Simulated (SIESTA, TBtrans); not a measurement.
# 7 layers of VN(001) between V(100) leads (relaxed at zero bias, lead layers held): electron transport, part 2 of 3

Aim: how much does the transmission of 7 layers of VN(001) between V(100) leads (relaxed at zero bias, lead layers held) hang on the level of theory, and what does each level cost? The current runs along the third cell vector; the first and last atoms are layers of the leads.

SIESTA 5.4.2 and TBtrans 5.4.2; PBE, numerical atomic orbitals (DZP), PseudoDojo norm-conserving files converted to PSML; other levels are named step by step (the session's first sound run).

So far. Step 2 (Relaxation with the leads held): The path lists 7 of the run's 8 geometries; the energy of the last one is missing from the table. From the first geometry to the last the energy changes by -0.408 eV. Step 3 (Bulk run of the lead): SIESTA lists orbital radii in bohr. The longest on the lead's atoms, 7.34 bohr, is 3.88 Å, so two such orbitals overlap up to 7.77 Å; the nearest atoms of layers two apart are 10.68 Å apart.

### Step 4. The junction at zero bias, case PBE, DZP, periodic

This step: PBE, numerical atomic orbitals (DZP), PseudoDojo norm-conserving files converted to PSML; periodic run of the junction (SIESTA 5.4.2).

System of this step: 7 layers of VN(001) between V(100) leads as built, then relaxed. The cell holds 31 atoms: 24 V and 7 N. Cell: a = 2.990 Å, b = 2.990 Å, c = 40.300 Å, α = 90.0°, β = 90.0°, γ = 90.0°. Regions: left electrode layer, 6 atoms (6 V); scattering region, 19 atoms (12 V and 7 N); right electrode layer, 6 atoms (6 V). The structure's axis is c.

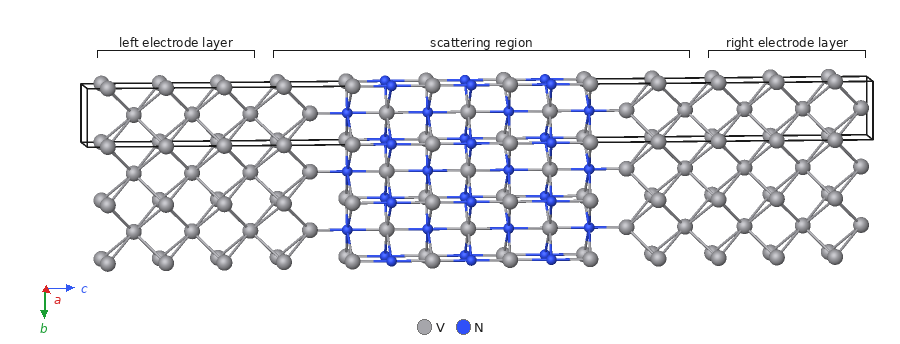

The cell of this step (vanadium grey, nitrogen blue). 1×3×1 cells are drawn. Some periodic images of atoms are drawn too.

The junction runs as a periodic cell, and its Hamiltonian is saved for the transmission.

Input file DEV.fdf:

```
SystemLabel DEV
NumberOfAtoms 31
NumberOfSpecies 2
%block ChemicalSpeciesLabel
  1 23 V
  2 7 N
%endblock ChemicalSpeciesLabel
LatticeConstant 1.0 Ang
%block LatticeVectors
  2.990000 0.000000 0.000000
  0.000000 2.990000 0.000000
  0.000000 0.000000 40.300000
%endblock LatticeVectors
AtomicCoordinatesFormat Ang
%block AtomicCoordinatesAndAtomicSpecies
  0.000000 0.000000 0.747500 1
  1.495000 1.495000 2.242500 1
  0.000000 0.000000 3.737500 1
  1.495000 1.495000 5.232500 1
  0.000000 0.000000 6.727500 1
  1.495000 1.495000 8.222500 1
  -0.000000 -0.000000 9.785205 1
  1.495000 1.495000 11.279685 1
  1.495000 1.495000 13.193313 2
  -0.000000 -0.000000 13.304201 1
  0.000000 0.000000 15.301604 2
  1.495000 1.495000 15.218369 1
  1.495000 1.495000 17.323647 2
  0.000000 -0.000000 17.404084 1
  0.000000 -0.000000 19.396536 2
  1.495000 1.495000 19.397782 1
  1.495000 1.495000 21.477837 2
  0.000000 -0.000000 21.386274 1
  0.000000 -0.000000 23.501179 2
  1.495000 1.495000 23.589251 1
  1.495000 1.495000 25.607421 2
  -0.000000 -0.000000 25.503210 1
  1.495000 1.495000 27.521042 1
  0.000000 -0.000000 28.995553 1
  1.495000 1.495000 30.523693 1
  0.000000 0.000000 32.077500 1
  1.495000 1.495000 33.572500 1
  0.000000 0.000000 35.067500 1
  1.495000 1.495000 36.562500 1
  0.000000 0.000000 38.057500 1
  1.495000 1.495000 39.552500 1
%endblock AtomicCoordinatesAndAtomicSpecies
XC.Functional GGA
XC.Authors PBE
PAO.BasisSize DZP
PAO.EnergyShift 0.01 Ry
PAO.SplitNorm 0.15
Mesh.Cutoff 300 Ry
ElectronicTemperature 300 K
Spin non-polarized
MaxSCFIterations 200
SCF.MustConverge true
SCF.DM.Tolerance 0.0001
SCF.H.Tolerance 0.001 eV
SCF.Mixer.Method Pulay
SCF.Mixer.Weight 0.05
SCF.Mixer.History 10
WriteMullikenPop 1
%block kgrid.MonkhorstPack
  10 0 0 0.0
  0 10 0 0.0
  0 0 2 0.0
%endblock kgrid.MonkhorstPack
%block TS.Elecs
  Left
  Right
%endblock TS.Elecs
%block TS.Elec.Left
  HS ELEC.TSHS
  DM-init bulk
  chemical-potential Left
  semi-inf-direction -A3
  electrode-position 1
  bulk true
  Eta 0.0001 eV
  Out-of-core false
  tbt.Out-of-core false
%endblock TS.Elec.Left
%block TS.Elec.Right
  HS ELEC.TSHS
  DM-init bulk
  chemical-potential Right
  semi-inf-direction +A3
  electrode-position end -1
  bulk true
  Eta 0.0001 eV
  Out-of-core false
  tbt.Out-of-core false
%endblock TS.Elec.Right
%block TS.ChemPots
  Left
  Right
%endblock TS.ChemPots
%block TS.ChemPot.Left
  mu V/2
  contour.eq
    begin
      C-Left
      T-Left
    end
%endblock TS.ChemPot.Left
%block TS.Contour.C-Left
  part circle
  from -90.0 eV + V/2 to -10 kT + V/2
  points 40
  method g-legendre
%endblock TS.Contour.C-Left
%block TS.Contour.T-Left
  part tail
  from prev to inf
  points 10
  method g-fermi
%endblock TS.Contour.T-Left
%block TS.ChemPot.Right
  mu -V/2
  contour.eq
    begin
      C-Right
      T-Right
    end
%endblock TS.ChemPot.Right
%block TS.Contour.C-Right
  part circle
  from -90.0 eV - V/2 to -10 kT - V/2
  points 40
  method g-legendre
%endblock TS.Contour.C-Right
%block TS.Contour.T-Right
  part tail
  from prev to inf
  points 10
  method g-fermi
%endblock TS.Contour.T-Right
TS.Elecs.Neglect.Principal true
TS.Contours.Eq.Pole 2.5 eV
%block TS.Contours.nEq
  neq
%endblock TS.Contours.nEq
%block TS.Contour.nEq.neq
  part line
  from -|V|/2 - 5 kT to |V|/2 + 5 kT
  delta 0.02 eV
  method mid-rule
%endblock TS.Contour.nEq.neq
Diag.ParallelOverK true
SaveElectrostaticPotential true
DM.UseSaveDM true
SolutionMethod diagon
TS.HS.Save true
```

Run with:

```console
$ OMP_NUM_THREADS=1 mpirun -n 4 siesta DEV.fdf > periodic.scf0.out
```

The log of the run:

```text
[set-up: chosen lines alone; mixer, timer, moment and ruler lines and repeats of a warning are left out throughout]
                           *  WELCOME TO SIESTA  *
reinit: Reading from file DEV.fdf
reinit: System Label: DEV
Semicore shell(s) with  8 electrons included in the valence for V
# WARNING: This information might be incomplete!
siesta: System type = bulk
initatomlists: Number of atoms, orbitals, and projectors:     31   547   488
redata: Spin configuration                          = none
redata: Mesh Cutoff                                 =   300.0000 Ry
redata: Max. number of SCF Iter                     =      200
Total number of electrons:   347.000000
siesta: k-grid: Number of k-points = 116
Attempting to read DM from file... Failed...
InitMesh: MESH = 32 x 32 x 432 = 442368
InitMesh: Mesh cutoff (required, used) =   300.000   316.563 Ry
[...]
iscf     Eharris(eV)        E_KS(eV)     FreeEng(eV)     dDmax    Ef(eV) dHmax(eV)
   scf:    1   -38124.619692   -46231.969918   -46232.002920  1.781496 -4.529183599.925548
   scf:    2   803531.964247   213550.812022   213550.797174 11.571169-14.188474**********
   scf:    3  -114489.577522   -20164.953557   -20165.017588 11.523526 -4.388780**********
   scf:    4   -45437.857565   -34544.131468   -34544.238088  1.177643 -4.395982**********
   scf:    5    -7017.796589   -21749.336518   -21749.430672  0.590283 -4.404484**********
   scf:    6   -31688.011189   -26871.775939   -26871.871198  0.229435 -4.407792**********
   scf:    7   -57811.394239   -47941.647911   -47941.745061  1.153842 -4.547275439.263809
   scf:    8   -50701.088856   -49676.925158   -49677.010886  0.320139 -4.713442207.367307
   scf:    9   -43448.537882   -48451.895102   -48451.946967  0.634527 -5.113096399.116706
   scf:   10   -35545.343085   -42989.279745   -42989.335687  0.397460 -5.365688791.992618
   scf:   11   -38394.770208   -40775.042178   -40775.105003  0.134267 -5.528478914.965178
   scf:   12   -52211.738406   -47730.922459   -47730.970649  0.425171 -5.539890482.327931
   scf:   13   -47242.438127   -47491.207160   -47491.256449  0.061920 -5.571987499.805553
   scf:   14   -48933.797599   -50050.318533   -50050.420202  0.536150 -5.578183111.035182
   scf:   15   -45387.736162   -48787.064274   -48787.121674  0.470707 -5.596376361.685570
   scf:   16   -50555.147446   -49893.883560   -49893.955817  0.279807 -5.632874154.905469
   scf:   17   -50143.073680   -50169.585312   -50169.684911  0.173725 -5.755384 13.855788
   scf:   18   -50042.791072   -50124.273456   -50124.370060  0.062920 -5.804709 71.065969
   scf:   19   -50182.316506   -50171.829271   -50171.925652  0.093434 -5.749385  9.559153
   scf:   20   -50171.956176   -50171.997008   -50172.092193  0.012532 -5.734075  8.800147
   scf:   21   -50039.895366   -50132.116302   -50132.203612  0.100116 -5.793286 62.296498
   scf:   22   -50163.232888   -50172.744612   -50172.841713  0.086811 -5.808820  6.987170
   scf:   23   -50168.798319   -50172.350385   -50172.446212  0.029459 -5.891675 10.507187
   scf:   24   -50165.547656   -50171.798517   -50171.896864  0.029138 -5.911757 12.993470
[... further lines left out ...]
   scf:   31   -50173.532732   -50173.531804   -50173.629143  0.001626 -5.925210  0.986686
   scf:   32   -50173.539047   -50173.535790   -50173.633118  0.000495 -5.924633  0.784974
   scf:   33   -50173.544414   -50173.540961   -50173.638304  0.002367 -5.927928  0.407223
   scf:   34   -50173.543134   -50173.542380   -50173.639721  0.001255 -5.928973  0.187024
   scf:   35   -50173.542492   -50173.542525   -50173.639878  0.000494 -5.929102  0.162723
   scf:   36   -50173.542655   -50173.542830   -50173.640186  0.001339 -5.930975  0.061727
   scf:   37   -50173.542783   -50173.542847   -50173.640204  0.000476 -5.930364  0.027055
   scf:   38   -50173.542875   -50173.542864   -50173.640225  0.000144 -5.930679  0.012589
   scf:   39   -50173.542872   -50173.542869   -50173.640240  0.000202 -5.931056  0.018390
   scf:   40   -50173.542873   -50173.542873   -50173.640251  0.000201 -5.931386  0.017144
   scf:   41   -50173.542882   -50173.542878   -50173.640263  0.000174 -5.931631  0.008788
   scf:   42   -50173.542881   -50173.542880   -50173.640268  0.000069 -5.931668  0.012023
   scf:   43   -50173.542882   -50173.542882   -50173.640274  0.000125 -5.931794  0.005517
   scf:   44   -50173.542883   -50173.542883   -50173.640280  0.000123 -5.931853  0.004720
   scf:   45   -50173.542885   -50173.542884   -50173.640282  0.000048 -5.931842  0.004059
   scf:   46   -50173.542879   -50173.542882   -50173.640284  0.000073 -5.931955  0.004964
   scf:   47   -50173.542883   -50173.542883   -50173.640285  0.000037 -5.931919  0.002576
   scf:   48   -50173.542878   -50173.542880   -50173.640289  0.000174 -5.931991  0.003910
   scf:   49   -50173.542884   -50173.542882   -50173.640290  0.000091 -5.931837  0.003161
   scf:   50   -50173.542880   -50173.542881   -50173.640292  0.000087 -5.931834  0.002731
   scf:   51   -50173.542877   -50173.542879   -50173.640293  0.000091 -5.931883  0.002020
   scf:   52   -50173.542876   -50173.542878   -50173.640293  0.000036 -5.931925  0.002138
   scf:   53   -50173.542876   -50173.542877   -50173.640293  0.000040 -5.931928  0.002459
   scf:   54   -50173.542873   -50173.542875   -50173.640294  0.000058 -5.931984  0.000811
SCF Convergence by DM+H criterion
max |DM_out - DM_in|         :     0.0000575540
max |H_out - H_in|      (eV) :     0.0008107466
SCF cycle converged after 54 iterations
[...]
siesta: E_KS(eV) =           -50173.5429
[...]
Max    0.518769    constrained
[...]
siesta: Final energy (eV):
siesta:  Band Struct. =  -11216.363209
siesta:       Kinetic =   21253.915453
siesta:       Hartree =    9755.530337
siesta:         Edftu =       0.000000
siesta:       Eso     =       0.000000
siesta:    Ext. field =       0.000000
siesta:         Exch. =   -7549.810755
siesta:         Corr. =    -507.278868
siesta:     Bulk bias =       0.000000
siesta:   Exch.-corr. =   -8057.089623
siesta:  Ion-electron =  -43791.111953
siesta:       Ion-ion =  -29334.787090
siesta:       Ekinion =       0.000000
siesta: D3 dispersion =       0.000000
siesta:         Total =  -50173.542875
siesta:         Fermi =      -5.931984
siesta: Atomic forces (eV/Ang):
siesta:      1    0.000000    0.000000    0.002445
siesta:      2   -0.000000   -0.000000   -0.003513
siesta:      3    0.000000   -0.000000   -0.010771
siesta:      4   -0.000000   -0.000000    0.041790
siesta:      5   -0.000000   -0.000000    0.019839
siesta:      6    0.000000    0.000000    0.518769
siesta:      7   -0.000000   -0.000000   -0.075369
siesta:      8    0.000000    0.000000   -0.063321
siesta:      9   -0.000000    0.000000   -0.171331
siesta:     10   -0.000000   -0.000000    0.107840
siesta:     11   -0.000000   -0.000000   -0.031934
siesta:     12   -0.000000   -0.000000   -0.075380
siesta:     13   -0.000000   -0.000000   -0.148082
siesta:     14   -0.000000   -0.000000    0.228093
siesta:     15    0.000000    0.000000   -0.008785
siesta:     16   -0.000000   -0.000000    0.027922
siesta:     17   -0.000000   -0.000000    0.136885
siesta:     18   -0.000000    0.000000   -0.207357
siesta:     19    0.000000   -0.000000   -0.002443
siesta:     20    0.000000   -0.000000    0.025004
siesta:     21    0.000000   -0.000000    0.191145
siesta:     22   -0.000000    0.000000   -0.130437
siesta:     23   -0.000000    0.000000   -0.015966
siesta:     24    0.000000    0.000000    0.071910
siesta:     25   -0.000000    0.000000   -0.106208
siesta:     26   -0.000000   -0.000000   -0.215442
siesta:     27   -0.000000   -0.000000   -0.100037
siesta:     28   -0.000000   -0.000000   -0.035077
siesta:     29   -0.000000   -0.000000    0.020543
siesta:     30    0.000000   -0.000000    0.008615
siesta:     31    0.000000   -0.000000   -0.005512
siesta: ----------------------------------------
siesta:    Tot   -0.000000   -0.000000   -0.006166
[...]
WARNING: BASIS_ENTHALPY and BASIS_HARRIS_ENTHALPY files are deprecated. They will be removed in future releases.
[...]
Mulliken Atomic Populations:
Atom #   charge [q] valence [e]  Species
     1    -0.000264   13.000264  V
     2     0.000374   12.999626  V
     3     0.000927   12.999073  V
     4     0.001039   12.998961  V
     5    -0.005787   13.005787  V
     6     0.006850   12.993150  V
     7    -0.016721   13.016721  V
     8     0.198653   12.801347  V
     9    -0.853663    5.853663  N
    10     0.662709   12.337291  V
    11    -0.821156    5.821156  N
    12     0.828259   12.171741  V
    13    -0.832496    5.832496  N
    14     0.840572   12.159428  V
    15    -0.841869    5.841869  N
    16     0.821270   12.178730  V
    17    -0.830850    5.830850  N
    18     0.839274   12.160726  V
    19    -0.819375    5.819375  N
    20     0.828412   12.171588  V
    21    -0.853937    5.853937  N
    22     0.662843   12.337157  V
    23     0.202285   12.797715  V
    24    -0.022729   13.022729  V
    25     0.006492   12.993508  V
    26    -0.003564   13.003564  V
    27     0.002428   12.997572  V
    28    -0.001752   13.001752  V
    29     0.001147   12.998853  V
    30    -0.000323   13.000323  V
    31     0.000952   12.999048  V
--------------------
 Total    -0.000000
[...]
Job completed
Job completed
```

Elapsed: 17 min, on 4 MPI ranks of Arm Neoverse V2, shared host; peak memory 1.4 GiB.

This step gave:

```
free energy  : -50173.6403 eV
Fermi energy : -5.932 eV
orbitals     : 547
lead step    : 0.01819 eV
```

The potential energy less E_F, planar mean oscillates, so the rows of the table below give means over windows of 1.54 Å about each position, cut where the curve ends. Its first 14 maxima inside the range that stand out by 2 % of the span (Å: eV): 1.5: -6.03, 3.0: -6.04, 4.5: -6.04, 6.1: -6.31, 7.6: -6.33, 9.0: -5.21, 10.4: -6.36, 12.2: -1.80, 14.3: -3.35, 16.2: -1.72, 18.4: -2.90, 20.4: -2.95, 22.5: -1.46, 24.6: -3.51. Its first 14 minima: 0.8: -20.0, 2.3: -20.1, 3.7: -20.7, 5.2: -20.7, 6.7: -20.7, 8.2: -20.6, 9.8: -20.6, 11.3: -20.8, 13.3: -29.5, 15.2: -29.9, 17.4: -29.8, 19.4: -30.3, 21.4: -29.6, 23.5: -29.6.

Electrostatic, planar mean. Potential energy less E_F, planar mean against z; means over each step:

```tsv
z (Å)	potential energy less E_F, planar mean (eV)
0.77	-12.5
2.31	-12.5
3.85	-12.5
5.39	-12.5
6.93	-12.6
8.47	-12.1
10.01	-12.5
11.55	-11.2
13.09	-16.3
14.63	-13.3
16.17	-8.21
17.71	-15.8
19.25	-16.8
20.79	-12.9
22.33	-8.05
23.87	-16.0
25.41	-16.7
26.95	-9.33
28.49	-13.1
30.03	-12.4
31.57	-12.2
33.11	-12.8
34.65	-12.7
36.19	-12.7
37.73	-12.6
39.27	-12.6
```

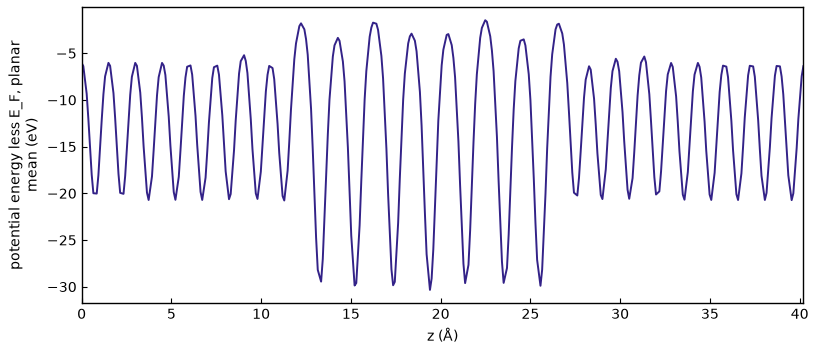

Potential energy less E_F, planar mean, plotted against z.

This run is periodic; the leads' self-energies come in only at the next step. Counted from each run's Fermi level, the end layer's on-site energies lie 0.018 eV from those of the bulk electrode, a small step on average.

### Step 5. T(E) at 0 V, case PBE, DZP, periodic

This step: PBE, numerical atomic orbitals (DZP), PseudoDojo norm-conserving files converted to PSML; Hamiltonian of the periodic cell between leads' self-energies (TBtrans 5.4.2).

T(E) comes from the Green function of the saved Hamiltonian with both leads attached, energy by energy.

Input file TBT.fdf:

```
TS.Voltage 0 eV
TBT.HS DEV.TSHS
%block TBT.k
  18 0 0 0.0
  0 18 0 0.0
  0 0 1 0.0
%endblock TBT.k
%block TBT.Contour.line
  from -1.02 eV to 1.02 eV
  delta 0.04 eV
  method mid-rule
%endblock TBT.Contour.line
TBT.T.Bulk true
TBT.DOS.Gf true
TBT.T.Eig 0
TBT.Elecs.Eta 0.0001 eV
%include DEV.fdf
```

Run with:

```console
$ OMP_NUM_THREADS=1 mpirun -n 4 tbtrans TBT.fdf > periodic.tbt0.out
```

The log of the run:

```text
[set-up: chosen lines alone; mixer, timer, moment and ruler lines and repeats of a warning are left out throughout]
                           *  WELCOME TO TBtrans  *
reinit: Reading from file TBT.fdf
reinit: System Label: DEV
tbt: Number of transport k-points = 164
tbt: Electronic temperature (reference)             =  300.0000 K
tbt: No applied bias
tbt:           >> Electrodes <<
tbt: >> Left
tbt:   Chemical shift                               =    0.000000 eV
tbt:   Electronic temperature                       =  300.000000 K
tbt:   Electrode self-energy imaginary Eta          =  0.1000E-03 eV
tbt: >> Right
tbt:   Chemical shift                               =    0.000000 eV
tbt:   Electronic temperature                       =  300.000000 K
tbt:   Electrode self-energy imaginary Eta          =  0.1000E-03 eV
ts:              >> TBtrans contour <<
 Left principal cell is perfect!
 Right principal cell is perfect!
Region (19): [A]-device
  [ 7 -- 25 ]
  [ 1 -- 6 ]
  [ 26 -- 31 ]
  [ 22 -- 25 ]
Region (4): [TRI] device region
tbt: [memory] sum of electrode and sparse: 15.725 MB
tbt: Estimated file size of DEV.TBT.nc: 17.560 MB
[...]
Currents (ensure entire Fermi function window):
Left -> Right, V [V] / I [A]:  0.00000     V /  0.00000     A
Left -> Right, V [V] / P [W]:  0.00000     V /  0.00000     W
```

Elapsed: 5.2 min, on 4 MPI ranks; peak memory 0.24 GiB.

This step gave:

```
transmission at the Fermi level : 0.3853
open channels of the lead       : 2.537
conductance                     : 0.3922 G₀
conductance per area            : 3.40e14 S/m²
```

One spin. Table of transmission by energy, zero at the Fermi level:

```tsv
energy (eV)	transmission
-1.000	0.325
-0.880	0.353
-0.760	0.344
-0.640	0.280
-0.520	0.242
-0.400	0.219
-0.280	0.246
-0.160	0.289
-0.040	0.337
0.000	0.385
0.040	0.475
0.160	0.385
0.280	0.386
0.400	0.249
0.520	0.175
0.640	0.116
0.760	0.182
0.800	0.251
0.880	0.224
0.960	0.255
1.000	0.212
```

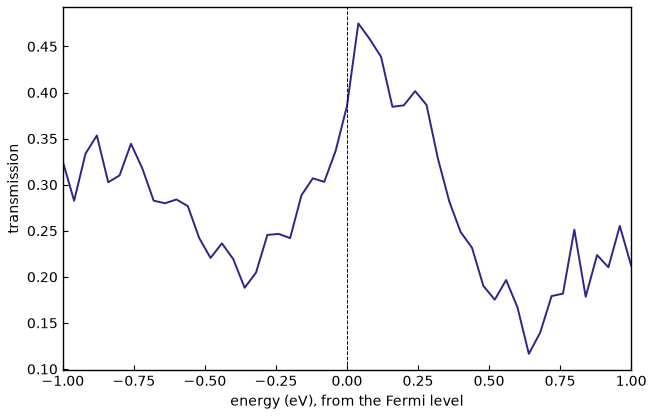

Transmission, plotted against energy.

At the mean Fermi level; k in fractions of b1, b2. Transmission by k, the first 40 of 164 rows:

```tsv
k1	k2	weight	t
-0.4444	0	0.006173	0.4576
-0.3889	0	0.006173	0.9835
-0.3333	0	0.006173	1.092
-0.2778	0	0.006173	1.861
-0.2222	0	0.006173	0.6836
-0.1667	0	0.006173	0.7549
-0.1111	0	0.006173	0.001671
-0.05556	0	0.006173	1.04e-4
0	0	0.003086	5.18e-9
0.5	0	0.003086	1.145
-0.4444	0.05556	0.006173	0.5346
-0.3889	0.05556	0.006173	0.6739
-0.3333	0.05556	0.006173	0.6384
-0.2778	0.05556	0.006173	1.684
-0.2222	0.05556	0.006173	1.013
-0.1667	0.05556	0.006173	0.8199
-0.1111	0.05556	0.006173	0.07967
-0.05556	0.05556	0.006173	4.34e-4
0	0.05556	0.006173	1.04e-4
0.05556	0.05556	0.006173	4.34e-4
0.1111	0.05556	0.006173	0.07967
0.1667	0.05556	0.006173	0.8199
0.2222	0.05556	0.006173	1.013
0.2778	0.05556	0.006173	1.684
0.3333	0.05556	0.006173	0.6384
0.3889	0.05556	0.006173	0.6739
0.4444	0.05556	0.006173	0.5346
0.5	0.05556	0.006173	0.6419
-0.4444	0.1111	0.006173	0.577
-0.3889	0.1111	0.006173	0.09592
-0.3333	0.1111	0.006173	0.02757
-0.2778	0.1111	0.006173	0.1458
-0.2222	0.1111	0.006173	0.1203
-0.1667	0.1111	0.006173	0.9636
-0.1111	0.1111	0.006173	0.4237
-0.05556	0.1111	0.006173	0.07967
0	0.1111	0.006173	0.001671
0.05556	0.1111	0.006173	0.07967
0.1111	0.1111	0.006173	0.4237
0.1667	0.1111	0.006173	0.9636
```

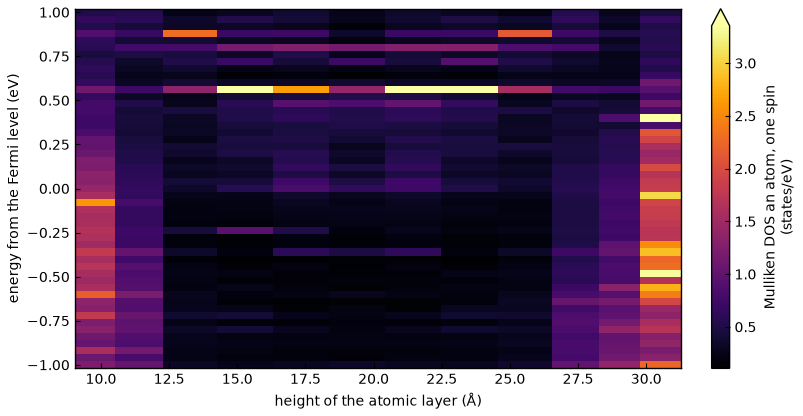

Mulliken DOS an atom, one spin over height of the atomic layer and energy from the Fermi level.

One spin. Open channels of the lead against energy, zero at the Fermi level:

```tsv
energy (eV)	open channels of the lead
-1.000	1.92
-0.880	2.02
-0.760	2.24
-0.640	2.31
-0.520	2.30
-0.400	2.28
-0.280	2.75
-0.160	2.84
-0.040	2.62
0.000	2.54
0.040	2.39
0.160	2.18
0.280	1.91
0.400	1.29
0.520	1.20
0.640	1.09
0.760	1.05
0.880	1.07
1.000	1.01
```

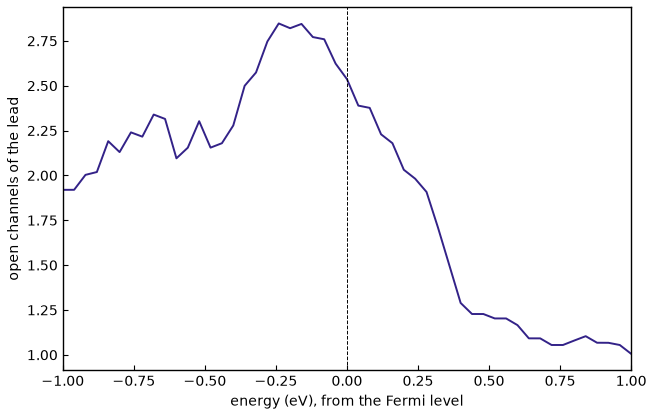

Open channels of the lead, plotted against energy.

One spin; device region. Table of density of states, device by energy, zero at the Fermi level; read off at these points:

```tsv
energy (eV)	density of states, device (states/eV)
-1.000	11.1
-0.840	8.19
-0.680	8.51
-0.520	7.93
-0.400	7.84
-0.240	11.0
-0.080	9.87
0.000	13.1
0.080	9.94
0.240	9.90
0.400	14.9
0.520	7.88
0.560	40.7
0.680	6.01
0.800	18.5
0.840	6.58
0.880	18.6
1.000	6.44
```

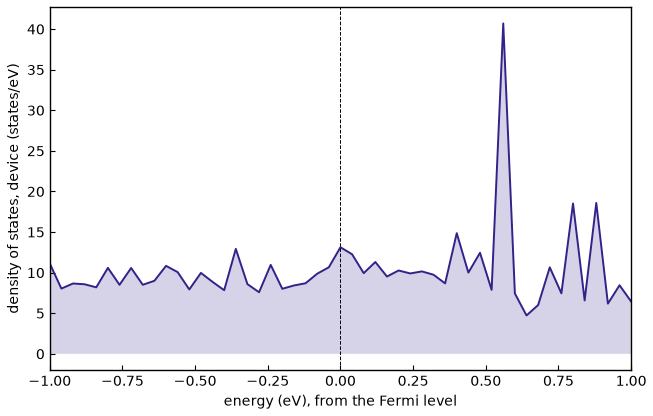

Density of states, device, plotted against energy.

The conductance is 0.392 G0. By hand: With G0 = 2e²/h = 77.48 µS, G = 0.392 × 77.48 µS = 30.4 µS, a resistance of 32.9 kΩ a cell. Per area that is a resistance of 0.00294 Ω µm², or 2.49 fΩ m² once the contact resistance of the lead's 2.526 channels (thermal mean) is taken off.

[end of part 2 of 3]

[Logs are printed without paths, hosts, clocks, repeated set-up lines and the standing remarks that a program may print on its own settings, such as how far it seeks lower states.]

[Hosts, paths, dates, database ids (printed as entryN), source tags and the programs' standing remarks are cut or masked in the printed files.]

[The hand estimate by Mott's formula is printed only where it lies within 25 % of the full integral.]
